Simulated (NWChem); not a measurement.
# Single-point calculation, with input and output: BPH₆

System: BPH₆, SMILES [BH3-][PH3+].
Method: BLYP/def2-SVP, RKS, dispersion D3(BJ) (NWChem 7.3.0).

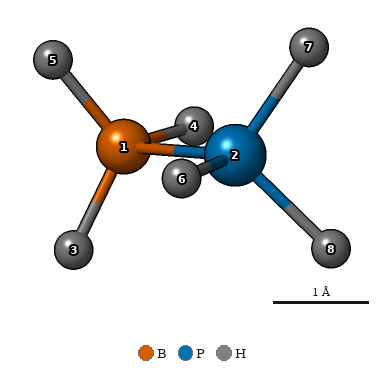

**Figure 1.** The structure (ball-and-stick view, seen at a tilt; atoms are numbered from 1 in the order of the input).

**Input**
```
start a
title "BH6P BLYP"
memory total 2200 mb

geometry units atomic noautosym nocenter noautoz
  B     -1.07266524     0.44283842    -1.71403829
  P      0.79818252    -0.32968162     1.27494152
  H     -3.22183186     0.66185768    -0.96967517
  H     -0.71681091    -1.36638537    -3.06328384
  H     -0.12664944     2.38358715    -2.46218086
  H      0.76964766     1.44155868     3.26125155
  H      3.42339005    -0.70517020     1.04705945
  H      0.14679393    -2.52856694     2.62592563
end

basis "ao basis" spherical bse
  B library def2-SVP
  P library def2-SVP
  H library def2-SVP
end

dft
  xc becke88 lyp
  disp vdw 4
  grid fine
  convergence energy 1e-08
  iterations 100
  mulliken
  print low
end

task dft energy
```

Hardware: 1 thread of Intel Xeon (Emerald Rapids), 16 GiB of memory available, shared host.

Command:
```bash
nwchem a.nw > a.out
```

**The program's output**
```
Northwest Computational Chemistry Package (NWChem) 7.3.0
             --------------------------------------------------------

           Job information
           ---------------

    nwchem branch   = 7.3.0
    use scalapack   = T
    input           = a.nw
    prefix          = a.
    data base       = ./a.db
    status          = startup
    nproc           =        1

           Memory information
           ------------------

    heap     =     72089594 doubles =      550.0 Mbytes
    stack    =     72089599 doubles =      550.0 Mbytes
    global   =    144179200 doubles =     1100.0 Mbytes (distinct from heap & stack)
    total    =    288358393 doubles =     2200.0 Mbytes
    verify   = yes
    hardfail = no

           Directory information
           ---------------------

  0 permanent = .
  0 scratch   = .

                                NWChem Input Module
                                -------------------

                                     BH6P BLYP
                                     ---------

                             Geometry "geometry" -> ""
                             -------------------------

 Output coordinates in a.u. (scale by  1.000000000 to convert to a.u.)

  No.       Tag          Charge          X              Y              Z
 ---- ---------------- ---------- -------------- -------------- --------------
    1 B                    5.0000    -1.07266524     0.44283842    -1.71403829
    2 P                   15.0000     0.79818252    -0.32968162     1.27494152
    3 H                    1.0000    -3.22183186     0.66185768    -0.96967517
    4 H                    1.0000    -0.71681091    -1.36638537    -3.06328384
    5 H                    1.0000    -0.12664944     2.38358715    -2.46218086
    6 H                    1.0000     0.76964766     1.44155868     3.26125155
    7 H                    1.0000     3.42339005    -0.70517020     1.04705945
    8 H                    1.0000     0.14679393    -2.52856694     2.62592563

      Atomic Mass
      -----------

      B                 11.009310
      P                 30.973760
      H                  1.007825

 Effective nuclear repulsion energy (a.u.)      59.5444303814

            Nuclear Dipole moment (a.u.)
            ----------------------------
        X                 Y               Z
 ---------------- ---------------- ----------------
     6.8839510300    -2.8441512000    10.9930281100

            XYZ format geometry
            -------------------
     8
 geometry
 B                    -0.56763004     0.23434002    -0.90703007
 P                     0.42238003    -0.17446001     0.67467005
 H                    -1.70492012     0.35024003    -0.51313004
 H                    -0.37932003    -0.72306005    -1.62102012
 H                    -0.06702000     1.26134009    -1.30293009
 H                     0.40728003     0.76284006     1.72578012
 H                     1.81158013    -0.37316003     0.55408004
 H                     0.07768001    -1.33806010     1.38958010

 ==============================================================================
                                internuclear distances
 ------------------------------------------------------------------------------
       center one      |      center two      | atomic units |       a.u.
 ------------------------------------------------------------------------------
    2 P                |   1 B                |     3.60983  |     3.60983
    3 H                |   1 B                |     2.28494  |     2.28494
    4 H                |   1 B                |     2.28482  |     2.28482
    5 H                |   1 B                |     2.28499  |     2.28499
    6 H                |   2 P                |     2.66149  |     2.66149
    7 H                |   2 P                |     2.66170  |     2.66170
    8 H                |   2 P                |     2.66168  |     2.66168
 ------------------------------------------------------------------------------
                         number of included internuclear distances:          7
 ==============================================================================

 ==============================================================================
                                 internuclear angles
 ------------------------------------------------------------------------------
        center 1       |       center 2       |       center 3       |  degrees
 ------------------------------------------------------------------------------
    2 P                |   1 B                |   3 H                |   103.78
    2 P                |   1 B                |   4 H                |   103.81
    2 P                |   1 B                |   5 H                |   103.79
    3 H                |   1 B                |   4 H                |   114.50
    3 H                |   1 B                |   5 H                |   114.50
    4 H                |   1 B                |   5 H                |   114.50
    1 B                |   2 P                |   6 H                |   118.03
    1 B                |   2 P                |   7 H                |   118.06
    1 B                |   2 P                |   8 H                |   118.05
    6 H                |   2 P                |   7 H                |    99.69
    6 H                |   2 P                |   8 H                |    99.69
    7 H                |   2 P                |   8 H                |    99.69
 ------------------------------------------------------------------------------
                            number of included internuclear angles:         12
 ==============================================================================

                      Basis "ao basis" -> "" (spherical)
                      -----
  [basis functions not shown]

 Summary of "ao basis" -> "" (spherical)
 ------------------------------------------------------------------------------
       Tag                 Description            Shells   Functions and Types
 ---------------- ------------------------------  ------  ---------------------
 B                          def2-SVP                 6       14   3s2p1d
 P                          def2-SVP                 8       18   4s3p1d
 H                          def2-SVP                 3        5   2s1p

                                 NWChem DFT Module
                                 -----------------

                                     BH6P BLYP

  Caching 1-el integrals
   Time after variat. SCF:      0.1

     ---------------------------------------------
      Total Density - Mulliken Population Analysis
     ---------------------------------------------

    Atom       Charge   Shell Charges
 -----------   ------   -------------------------------------------------------
    1 B    5     5.52   1.99  0.90  0.25  1.72  0.62  0.04
    2 P   15    14.61   2.00  1.99  1.07  0.35  5.93  1.39  1.78  0.09
    3 H    1     1.03   0.72  0.30  0.02
    4 H    1     1.03   0.72  0.30  0.02
    5 H    1     1.03   0.72  0.30  0.02
    6 H    1     0.93   0.64  0.27  0.02
    7 H    1     0.93   0.64  0.27  0.02
    8 H    1     0.93   0.64  0.27  0.02
   Time prior to 1st pass:      0.1

           Memory utilization after 1st SCF pass:
           Heap Space remaining (MW):       36.64            36639594
          Stack Space remaining (MW):       72.09            72089044

   convergence    iter        energy       DeltaE   RMS-Dens  Diis-err    time
 ---------------- ----- ----------------- --------- --------- ---------  ------
 d= 0,ls=0.0,diis     1   -369.5697679034 -4.29D+02  1.68D-02  2.94D-01     0.9
 d= 0,ls=0.0,diis     2   -369.5735009847 -3.73D-03  1.12D-02  2.04D-01     1.6
 d= 0,ls=0.0,diis     3   -369.6125552941 -3.91D-02  2.65D-03  2.61D-02     2.3
 d= 0,ls=0.0,diis     4   -369.6174063467 -4.85D-03  5.49D-04  6.52D-04     3.0
 d= 0,ls=0.0,diis     5   -369.6175298743 -1.24D-04  1.47D-04  6.18D-05     3.7
  Resetting Diis
 d= 0,ls=0.0,diis     6   -369.6175393367 -9.46D-06  4.30D-05  5.94D-06     4.4
 d= 0,ls=0.0,diis     7   -369.6175404782 -1.14D-06  2.79D-06  6.58D-09     5.1
 d= 0,ls=0.0,diis     8   -369.6175404790 -7.71D-10  1.40D-06  2.97D-09     5.8

         Total DFT energy =     -369.617540479014
      One electron energy =     -625.881138893898
           Coulomb energy =      226.191136652513
    Exchange-Corr. energy =      -29.462012353521
 Nuclear repulsion energy =       59.544430381368

    Dispersion correction =       -0.009956265476

 Numeric. integr. density =       26.000000185719

     Total iterative time =      5.7s

     ---------------------------------------------
      Total Density - Mulliken Population Analysis
     ---------------------------------------------

    Atom       Charge   Shell Charges
 -----------   ------   -------------------------------------------------------
    1 B    5     5.28   1.99  0.76  0.21  1.75  0.55  0.03
    2 P   15    14.59   2.00  1.98  1.26  0.20  5.92  1.57  1.52  0.14
    3 H    1     1.03   0.73  0.29  0.01
    4 H    1     1.03   0.73  0.29  0.01
    5 H    1     1.03   0.73  0.29  0.01
    6 H    1     1.01   0.75  0.24  0.02
    7 H    1     1.01   0.75  0.24  0.02
    8 H    1     1.01   0.75  0.24  0.02

     -------------------------------------------
      Total Density - Lowdin Population Analysis
     -------------------------------------------

    Atom       Charge   Shell Charges
 -----------   ------   -------------------------------------------------------
    1 B    5     5.55   1.96  0.52  0.29  1.63  1.04  0.11
    2 P   15    14.24   2.00  1.94  0.80  0.38  5.80  1.54  1.58  0.20
    3 H    1     1.02   0.63  0.36  0.03
    4 H    1     1.02   0.63  0.36  0.03
    5 H    1     1.02   0.63  0.36  0.03
    6 H    1     1.05   0.65  0.35  0.04
    7 H    1     1.05   0.65  0.35  0.04
    8 H    1     1.05   0.65  0.35  0.04

 Task  times  cpu:        5.8s     wall:        5.8s
 Total times  cpu:        5.8s     wall:        5.8s
```

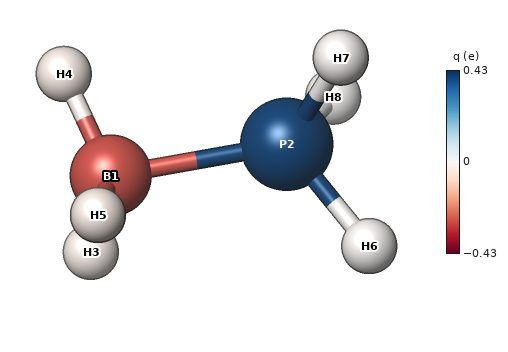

**Figure 2.** Mulliken charges, as the colour of each atom (ball-and-stick view, seen at an oblique angle; atoms are numbered from 1 in the order of the input). By element: B −0.28, P +0.41 and H −0.03 to −0.01 e.

**Results in brief**

| quantity | value |
| --- | --- |
| outcome | converged |
| total energy | −369.617540 hartree |
| dispersion energy | −0.009956 hartree |
| wall time | 6.6 s |
| peak memory | 0.12 GiB |
